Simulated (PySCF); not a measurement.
# spirohexane (C6H10): runs on many settings

Aim: see how spirohexane (C6H10) (`C1CC2(C1)CC2`) answers to the choice of functional, basis, grid and SCF options.

Computed with PySCF 2.14.0, with density-fitted response routines of our own, on a single molecule, in the gas phase or a continuum. Atoms are numbered from 0 throughout.

## Step 1: Starting geometry

16 atoms, charge 0, multiplicity 1; geometry from: GFN2-xTB.

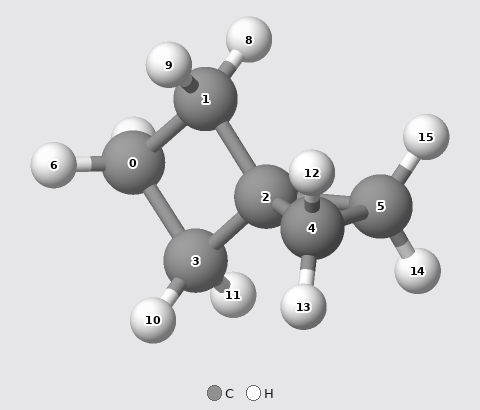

As it starts; carbon grey, hydrogen white, atoms numbered.

## Step 2: NMR shieldings: BHandHLYP/pcSseg-0

What the job is given:

```
{"job": {"kind": "nmr", "xc": "BHandHLYP", "basis": "pcSseg-0", "pop": false, "scf": {"aux": "def2-universal-jkfit"}}, "charge": 0, "multiplicity": 1}
C     -1.797600     0.320530    -0.028453
C     -0.537953     1.205192     0.009493
C      0.312842    -0.054966     0.004158
C     -0.919725    -0.944394    -0.034595
C      1.568694    -0.293367     0.776076
C      1.597374    -0.269754    -0.726459
H     -2.436831     0.416523     0.846214
H     -2.403946     0.446816    -0.922305
H     -0.403603     1.843031    -0.863378
H     -0.435906     1.814193     0.907130
H     -1.041322    -1.586817     0.836879
H     -1.007133    -1.553750    -0.933463
H      2.008871     0.538000     1.306878
H      1.692045    -1.244166     1.273509
H      1.739245    -1.204764    -1.248210
H      2.057350     0.576637    -1.214883
```

Method: GIAO BHandHLYP/pcSseg-0 NMR shielding, non-relativistic, gas phase.

On the command line:

```console
$ OMP_NUM_THREADS=1 python probes_run.py task.json out
```

The driver reads the jobs from task.json and runs them one after another.

The program printed:

```text
final grid: 120968 points
cycle   1  E = -233.8660316415  dE =  1.117e+00  |g| = 2.085e-01  |ddm| = 3.979e+00
cycle   2  E = -233.8801567936  dE = -1.413e-02  |g| = 9.023e-02  |ddm| = 4.501e-01
cycle   3  E = -233.8820705717  dE = -1.914e-03  |g| = 3.471e-02  |ddm| = 1.593e-01
cycle   4  E = -233.8823840900  dE = -3.135e-04  |g| = 1.455e-03  |ddm| = 4.291e-02
cycle   5  E = -233.8823845084  dE = -4.184e-07  |g| = 1.152e-03  |ddm| = 4.777e-03
cycle   6  E = -233.8823848333  dE = -3.250e-07  |g| = 6.388e-05  |ddm| = 2.233e-03
cycle   7  E = -233.8823848348  dE = -1.436e-09  |g| = 1.620e-05  |ddm| = 1.988e-04
cycle   8  E = -233.8823848348  dE = -6.116e-11  |g| = 6.182e-06  |ddm| = 3.756e-05
converged SCF energy = -233.8823848348

GIAO shielding tensors (ppm)
atom      isotropic    diamagn.    paramagn.     s11        s22        s33       span
  0 C      180.086     247.169     -67.083    172.129    174.560    193.568     21.439
  1 C      166.610     242.780     -76.170    150.107    157.381    192.342     42.235
  2 C      182.289     247.256     -64.967    146.843    168.178    231.846     85.003
  3 C      166.596     242.763     -76.168    150.087    157.338    192.362     42.274
  4 C      178.014     249.541     -71.527    140.171    187.726    206.144     65.973
  5 C      178.032     249.563     -71.531    140.180    187.735    206.180     66.000
  6 H       31.418      30.638       0.779     27.731     28.204     38.317     10.586
  7 H       31.419      30.650       0.768     27.733     28.202     38.321     10.588
  8 H       31.561      30.378       1.184     27.071     29.687     37.926     10.855
  9 H       31.563      30.373       1.189     27.068     29.690     37.930     10.862
 10 H       31.564      30.369       1.195     27.076     29.685     37.932     10.857
 11 H       31.560      30.377       1.183     27.066     29.689     37.924     10.858
 12 H       32.940      31.194       1.746     28.185     29.518     41.117     12.932
 13 H       32.935      31.188       1.747     28.181     29.514     41.109     12.927
 14 H       32.944      31.200       1.744     28.186     29.524     41.121     12.935
 15 H       32.938      31.198       1.740     28.186     29.518     41.111     12.926
```

Wall time 23 s (1 thread, shared host).

The references, computed at this level on geometries of the same kind, shield at (ppm): 1H TMS 33.53, 13C TMS 195.5. Their shielding less the atom's gives the shift. The references are single molecules in the gas phase. Atoms listed in one row are averaged.

```csv
atoms,environment,σ (ppm),δ (ppm)
"C1, C3",sp3 CH2 in a ring,166.6,28.9
"C4, C5",three-membered-ring carbon,178.0,17.4
C0,sp3 CH2 in a ring,180.1,15.4
C2,three-membered-ring carbon,182.3,13.2
"H6, H7",hydrogen on an sp3 CH2 in a ring,31.42,2.12
"H8, H9, H10, H11",hydrogen on an sp3 CH2 in a ring,31.56,1.97
"H12, H13, H14, H15",hydrogen on a three-membered-ring carbon,32.94,0.60
```

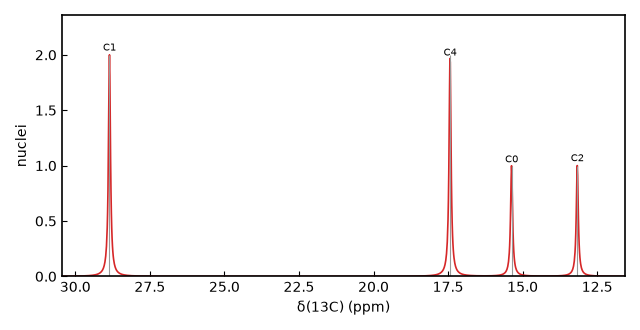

13C lines at the computed shifts, without couplings. Lines are broadened to a width of 0.08 ppm (Lorentzian).

Ring of atoms C0, C1, C2, C3: NICS(0) -1.3, NICS(1) -1.1, NICS(1)zz 2.2 ppm (means of both faces).

Ring of atoms C2, C4, C5: NICS(0) -42.5, NICS(1) -10.4, NICS(1)zz -22.3 ppm (means of both faces).

In rings of three or four atoms NICS is ruled by the nearby σ bonds, so it says little on aromaticity.

Orbitals, density, ELF and potential are computed afterwards from the orbital file.

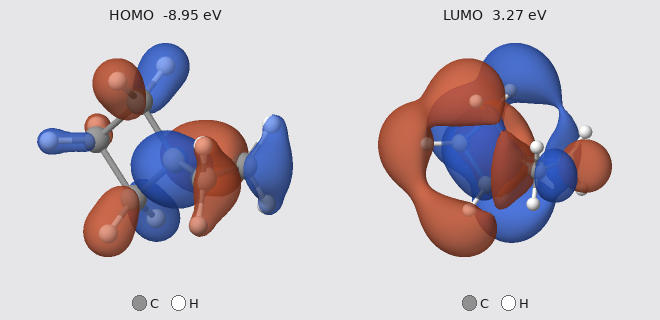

BHandHLYP/pcSseg-0 orbitals near the gap, drawn at the value that encloses 70 % of each; the two colours are the two signs.

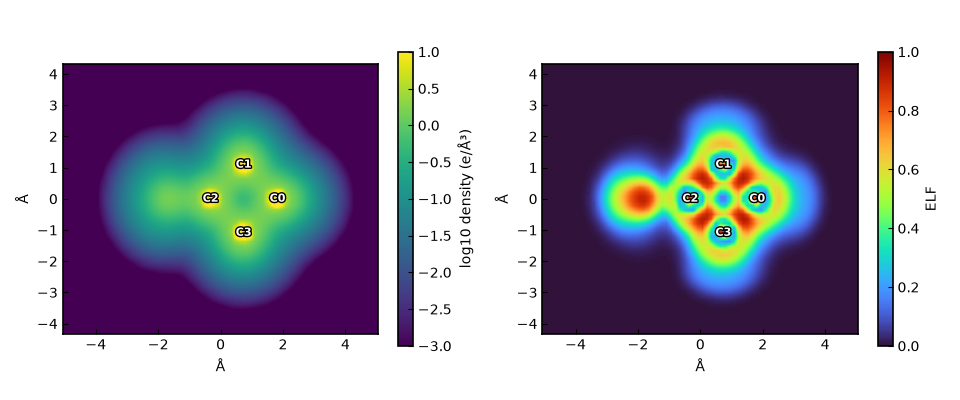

Density (left) and ELF (right) in a plane through or near 4 of the atoms.

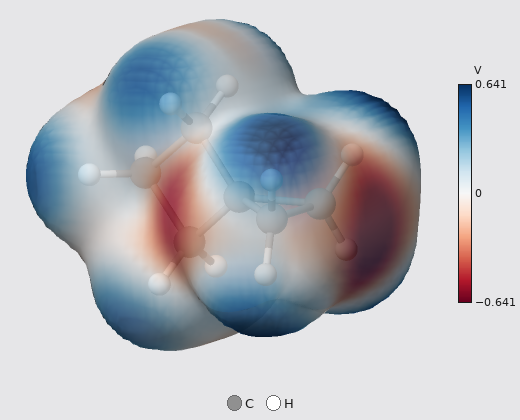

Electrostatic potential on the surface of density 0.002 e/bohr³; red is low, blue high. It runs from -0.62 V near C5 to 0.64 V near H14.

## Step 3: Shielding tensors: HCTH407/3-21G in acetonitrile

Settings changed since step 2:

```diff
@@ -1,2 +1,2 @@
-{"job": {"kind": "nmr", "xc": "BHandHLYP", "basis": "pcSseg-0", "pop": false, "scf": {"aux": "def2-universal-jkfit"}}, "charge": 0, "multiplicity": 1}
+{"job": {"kind": "nmr", "xc": "HCTH407", "basis": "3-21G", "solvent": "acetonitrile", "pop": false}, "charge": 0, "multiplicity": 1}
 C     -1.797600     0.320530    -0.028453
```

Level: GIAO HCTH407/3-21G NMR shielding, non-relativistic, IEF-PCM acetonitrile.

The program printed:

```text
coarse grid: 12720 points
cycle   1  E = -233.2229667973  dE =  4.835e-01  |g| = 4.490e-01  |ddm| = 3.891e+00
cycle   2  E = -233.1897608940  dE =  3.321e-02  |g| = 5.750e-01  |ddm| = 1.472e+00
cycle   3  E = -233.2815431922  dE = -9.178e-02  |g| = 2.813e-02  |ddm| = 8.368e-01
cycle   4  E = -233.2816452645  dE = -1.021e-04  |g| = 2.235e-02  |ddm| = 7.433e-02
cycle   5  E = -233.2817711659  dE = -1.259e-04  |g| = 8.120e-04  |ddm| = 2.811e-02
cycle   6  E = -233.2817713625  dE = -1.967e-07  |g| = 2.129e-04  |ddm| = 2.112e-03
final grid: 120968 points
cycle   7  E = -233.3143737069  dE = -3.894e-05  |g| = 7.170e-03  |ddm| = 3.700e-02
cycle   8  E = -233.3143647814  dE =  8.925e-06  |g| = 9.095e-03  |ddm| = 2.041e-02
cycle   9  E = -233.3143871682  dE = -2.239e-05  |g| = 4.231e-04  |ddm| = 1.285e-02
cycle  10  E = -233.3143872080  dE = -3.986e-08  |g| = 2.116e-04  |ddm| = 9.102e-04
cycle  11  E = -233.3143872192  dE = -1.118e-08  |g| = 8.498e-06  |ddm| = 2.473e-04
cycle  12  E = -233.3143872192  dE = -1.620e-11  |g| = 5.503e-06  |ddm| = 2.174e-05
converged SCF energy = -233.3143872192

GIAO shielding tensors (ppm)
atom      isotropic    diamagn.    paramagn.     s11        s22        s33       span
  0 C      187.738     246.459     -58.721    178.744    184.146    200.324     21.580
  1 C      176.207     240.844     -64.637    159.995    169.748    198.877     38.881
  2 C      186.272     234.545     -48.273    160.541    170.442    227.835     67.294
  3 C      176.198     240.827     -64.629    159.981    169.718    198.894     38.914
  4 C      188.752     250.502     -61.750    161.147    194.933    210.175     49.028
  5 C      188.769     250.516     -61.746    161.157    194.938    210.213     49.056
  6 H       31.056      30.850       0.207     27.584     27.818     37.767     10.183
  7 H       31.057      30.858       0.199     27.585     27.815     37.771     10.186
  8 H       31.015      30.043       0.972     26.641     29.012     37.392     10.751
  9 H       31.016      30.039       0.978     26.638     29.015     37.396     10.758
 10 H       31.017      30.036       0.982     26.643     29.011     37.399     10.756
 11 H       31.013      30.039       0.974     26.636     29.015     37.389     10.753
 12 H       32.493      31.221       1.272     27.757     28.941     40.781     13.024
 13 H       32.488      31.216       1.271     27.753     28.937     40.772     13.019
 14 H       32.497      31.225       1.272     27.757     28.948     40.785     13.028
 15 H       32.491      31.226       1.265     27.757     28.941     40.775     13.018
```

Run time: 15 s. Hardware: 1 thread, shared host.

In short: σ C1 176.2, C2 186.3, C0 187.7, C4 188.8, H8 31.02, H6 31.06 ppm (means over like atoms).

## Step 4: J couplings: PBE0/def2-SVPD

Settings changed since step 3:

```diff
@@ -1,2 +1,2 @@
-{"job": {"kind": "nmr", "xc": "HCTH407", "basis": "3-21G", "solvent": "acetonitrile", "pop": false}, "charge": 0, "multiplicity": 1}
+{"job": {"kind": "j", "xc": "PBE0", "basis": "def2-SVPD", "scf": {"conv": 1e-07}}, "charge": 0, "multiplicity": 1}
 C     -1.797600     0.320530    -0.028453
```

Method: PBE0/def2-SVPD indirect spin-spin coupling, non-relativistic, gas phase.

The program printed:

```text
final grid: 120968 points
cycle   1  E = -234.1230478809  dE =  7.988e-01  |g| = 3.529e-01  |ddm| = 8.729e+00
cycle   2  E = -234.1162419721  dE =  6.806e-03  |g| = 4.031e-01  |ddm| = 1.721e+00
cycle   3  E = -234.1602396489  dE = -4.400e-02  |g| = 4.092e-02  |ddm| = 9.782e-01
cycle   4  E = -234.1604915477  dE = -2.519e-04  |g| = 2.420e-02  |ddm| = 1.794e-01
cycle   5  E = -234.1606280014  dE = -1.365e-04  |g| = 3.094e-03  |ddm| = 7.163e-02
cycle   6  E = -234.1606301693  dE = -2.168e-06  |g| = 8.279e-04  |ddm| = 1.060e-02
cycle   7  E = -234.1606303362  dE = -1.670e-07  |g| = 1.464e-04  |ddm| = 1.865e-03
cycle   8  E = -234.1606303413  dE = -5.053e-09  |g| = 2.756e-05  |ddm| = 5.043e-04
converged SCF energy = -234.1606303413

Indirect spin-spin couplings (Hz)
  i      j    bonds     total        FC       PSO       DSO        SD
  0 C    1 C    1     67.522    66.383     0.928     0.211         -
  0 C    2 C    2    -22.715   -22.671    -0.122     0.078         -
  0 C    3 C    1     67.510    66.370     0.929     0.211         -
  0 C    4 C    3      4.021     4.086     0.006    -0.071         -
  0 C    5 C    3      4.053     4.118     0.006    -0.071         -
  0 C    6 H    1    172.941   171.433     0.661     0.847         -
  0 C    7 H    1    172.790   171.281     0.662     0.847         -
  0 C    8 H    2     -7.534    -7.715     0.376    -0.194         -
  0 C    9 H    2     -7.527    -7.709     0.376    -0.194         -
  0 C   10 H    2     -7.560    -7.741     0.376    -0.194         -
  0 C   11 H    2     -7.564    -7.745     0.375    -0.194         -
  0 C   12 H    4     -0.419    -0.342     0.199    -0.277         -
  0 C   13 H    4     -0.420    -0.343     0.199    -0.276         -
  0 C   14 H    4     -0.420    -0.343     0.199    -0.277         -
  0 C   15 H    4     -0.420    -0.343     0.199    -0.277         -
  1 C    2 C    1     85.998    85.210     0.508     0.281         -
  1 C    3 C    2    -13.219   -13.100    -0.152     0.033         -
  1 C    4 C    2     -2.657    -2.537    -0.100    -0.020         -
  1 C    5 C    2     -2.664    -2.544    -0.100    -0.020         -
  1 C    6 H    2     -7.240    -7.403     0.350    -0.187         -
  1 C    7 H    2     -7.251    -7.413     0.349    -0.187         -
  1 C    8 H    1    171.002   169.489     0.598     0.916         -
  1 C    9 H    1    171.081   169.568     0.597     0.916         -
  1 C   10 H    3      3.518     3.711     0.177    -0.370         -
  1 C   11 H    3      3.471     3.664     0.176    -0.368         -
  1 C   12 H    3      7.163     7.136    -0.006     0.033         -
  1 C   13 H    3      3.533     3.651     0.266    -0.385         -
  1 C   14 H    3      3.540     3.658     0.267    -0.385         -
  1 C   15 H    3      7.148     7.121    -0.005     0.032         -
  2 C    3 C    1     86.051    85.262     0.508     0.281         -
  2 C    4 C    1     42.496    43.167    -0.921     0.250         -
  2 C    5 C    1     42.499    43.171    -0.921     0.250         -
  2 C    6 H    3      4.895     5.055     0.110    -0.271         -
  2 C    7 H    3      4.934     5.094     0.110    -0.271         -
  2 C    8 H    2     -9.376    -9.591     0.244    -0.029         -
  2 C    9 H    2     -9.369    -9.584     0.244    -0.029         -
  2 C   10 H    2     -9.318    -9.533     0.246    -0.030         -
  2 C   11 H    2     -9.348    -9.563     0.243    -0.029         -
  2 C   12 H    2     -5.095    -5.102     0.179    -0.172         -
  2 C   13 H    2     -5.096    -5.103     0.180    -0.173         -
  2 C   14 H    2     -5.104    -5.111     0.179    -0.172         -
  2 C   15 H    2     -5.096    -5.102     0.180    -0.173         -
  3 C    4 C    2     -2.669    -2.549    -0.100    -0.020         -
  3 C    5 C    2     -2.643    -2.523    -0.100    -0.020         -
  3 C    6 H    2     -7.210    -7.372     0.350    -0.188         -
  3 C    7 H    2     -7.228    -7.390     0.349    -0.187         -
  3 C    8 H    3      3.490     3.683     0.176    -0.369         -
  3 C    9 H    3      3.498     3.691     0.177    -0.370         -
  3 C   10 H    1    171.065   169.552     0.597     0.916         -
  3 C   11 H    1    170.975   169.462     0.598     0.916         -
  3 C   12 H    3      3.547     3.665     0.267    -0.385         -
  3 C   13 H    3      7.158     7.132    -0.006     0.032         -
  3 C   14 H    3      7.170     7.143    -0.007     0.033         -
  3 C   15 H    3      3.542     3.660     0.266    -0.385         -
  4 C    5 C    1     35.288    35.551    -0.449     0.187         -
  4 C    8 H    3      3.364     3.493     0.173    -0.302         -
  4 C    9 H    3      7.467     7.447    -0.007     0.027         -
  4 C   10 H    3      7.468     7.448    -0.006     0.026         -
  4 C   11 H    3      3.379     3.508     0.173    -0.302         -
  4 C   12 H    1    194.894   193.343     0.675     0.876         -
  4 C   13 H    1    195.003   193.453     0.675     0.876         -
  4 C   14 H    2     -5.506    -5.526     0.347    -0.326         -
  4 C   15 H    2     -5.500    -5.520     0.347    -0.327         -
  5 C    8 H    3      7.449     7.429    -0.006     0.026         -
  5 C    9 H    3      3.352     3.481     0.173    -0.302         -
  5 C   10 H    3      3.345     3.474     0.173    -0.301         -
  5 C   11 H    3      7.472     7.452    -0.007     0.027         -
  5 C   12 H    2     -5.519    -5.539     0.346    -0.326         -
  5 C   13 H    2     -5.512    -5.532     0.347    -0.326         -
  5 C   14 H    1    194.870   193.318     0.676     0.876         -
  5 C   15 H    1    194.977   193.426     0.675     0.876         -
  6 H    7 H    2    -13.826   -13.374     1.973    -2.425         -
  6 H    8 H    3      4.067     4.715     1.594    -2.242         -
  6 H    9 H    3      7.958     7.835     0.006     0.118         -
  6 H   10 H    3      7.956     7.832     0.006     0.118         -
  6 H   11 H    3      4.076     4.724     1.595    -2.243         -
  6 H   12 H    5     -0.267    -0.048     0.574    -0.793         -
  6 H   13 H    5     -0.266    -0.048     0.573    -0.791         -
  6 H   14 H    5     -0.343     0.042     1.033    -1.418         -
  6 H   15 H    5     -0.344     0.042     1.033    -1.419         -
  7 H    8 H    3      7.963     7.838     0.003     0.122         -
  7 H    9 H    3      4.059     4.707     1.593    -2.241         -
  7 H   10 H    3      4.050     4.697     1.593    -2.240         -
  7 H   11 H    3      7.965     7.840     0.003     0.122         -
  7 H   12 H    5     -0.343     0.042     1.033    -1.419         -
  7 H   13 H    5     -0.344     0.042     1.034    -1.419         -
  7 H   14 H    5     -0.267    -0.048     0.575    -0.794         -
  7 H   15 H    5     -0.267    -0.048     0.574    -0.793         -
  8 H    9 H    2    -13.833   -13.443     1.835    -2.225         -
  8 H   10 H    4     -1.828    -1.122     1.608    -2.314         -
  8 H   11 H    4     -0.312     0.028     0.740    -1.080         -
  8 H   12 H    4     -0.669    -0.488     0.453    -0.634         -
  8 H   13 H    4     -0.301     0.219     1.348    -1.868         -
  8 H   14 H    4     -0.411    -0.109     0.789    -1.090         -
  8 H   15 H    4     -0.171    -0.466    -0.725     1.021         -
  9 H   10 H    4     -0.304     0.038     0.746    -1.087         -
  9 H   11 H    4     -1.830    -1.124     1.608    -2.314         -
  9 H   12 H    4     -0.170    -0.467    -0.729     1.026         -
  9 H   13 H    4     -0.409    -0.108     0.787    -1.089         -
  9 H   14 H    4     -0.300     0.220     1.348    -1.868         -
  9 H   15 H    4     -0.668    -0.487     0.455    -0.636         -
 10 H   11 H    2    -13.841   -13.452     1.835    -2.224         -
 10 H   12 H    4     -0.412    -0.110     0.790    -1.093         -
 10 H   13 H    4     -0.169    -0.465    -0.726     1.022         -
 10 H   14 H    4     -0.666    -0.487     0.452    -0.631         -
 10 H   15 H    4     -0.299     0.221     1.348    -1.868         -
 11 H   12 H    4     -0.298     0.222     1.349    -1.869         -
 11 H   13 H    4     -0.669    -0.488     0.457    -0.638         -
 11 H   14 H    4     -0.170    -0.466    -0.730     1.026         -
 11 H   15 H    4     -0.407    -0.106     0.786    -1.087         -
 12 H   13 H    2     -8.651    -8.072     2.303    -2.883         -
 12 H   14 H    3      3.793     4.543     1.990    -2.741         -
 12 H   15 H    3      6.953     6.965     0.323    -0.335         -
 13 H   14 H    3      6.956     6.968     0.322    -0.334         -
 13 H   15 H    3      3.769     4.519     1.989    -2.740         -
 14 H   15 H    2     -8.678    -8.100     2.302    -2.881         -
```

It took 64 s on 1 thread, shared host.

The basis is not made for couplings: without tight functions at the nuclei these values are rough.

A choice of the couplings up to four bonds, sorted by the number of bonds, with means over like pairs; isotopes 13C, 1H:

```csv
pair,bonds,J (Hz),Fermi contact (Hz),dihedral (°)
C4–H12,1,194.9,193.4,–
C0–H6,1,172.9,171.4,–
C1–H8,1,171.0,169.5,–
C1–C2,1,86.0,85.2,–
C0–C1,1,67.5,66.4,–
C2–C4,1,42.5,43.2,–
C4–C5,1,35.3,35.6,–
C0–C2,2,-22.7,-22.7,–
H8–H9,2,-13.8,-13.4,–
H6–H7,2,-13.8,-13.4,–
C1–C3,2,-13.2,-13.1,–
C2–H8,2,-9.4,-9.6,–
H12–H13,2,-8.7,-8.1,–
C0–H8,2,-7.5,-7.7,–
C1–H6,2,-7.2,-7.4,–
C4–H14,2,-5.5,-5.5,–
H6–H9,3,8.0,7.8,0
C4–H9,3,7.5,7.4,-24
C1–H12,3,7.2,7.1,-8
H12–H15,3,7.0,7.0,0
C2–H6,3,4.9,5.1,–
H6–H8,3,4.1,4.7,-127
C0–C4,3,4.0,4.1,–
H12–H14,3,3.8,4.5,144
C1–H13,3,3.5,3.7,136
H8–H10,4,-1.8,-1.1,–
```

Where two rows join the same classes of atoms, they are the two kinds of pair (J and J′ of an AA′XX′ pattern), each a mean over its own pairs alone.

The spin-dipole term was not solved, so all couplings lack that part.

Joined with the shifts from before (BHandHLYP/pcSseg-0, unscaled), the couplings predict the line list below for 600 MHz.

1H NMR δ 2.12 (m, 2H), 1.97 (m, 4H), 0.60 (s, 4H).

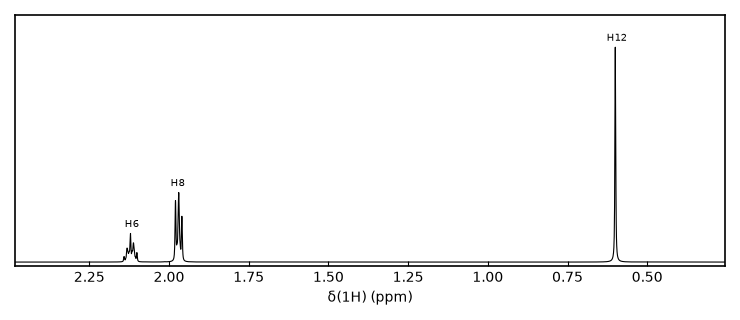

Simulated proton spectrum at 600 MHz, by exact diagonalisation of each spin system; lines 1.2 Hz wide, exchangeable protons uncoupled.

(Part 1 of 2 ends here.)
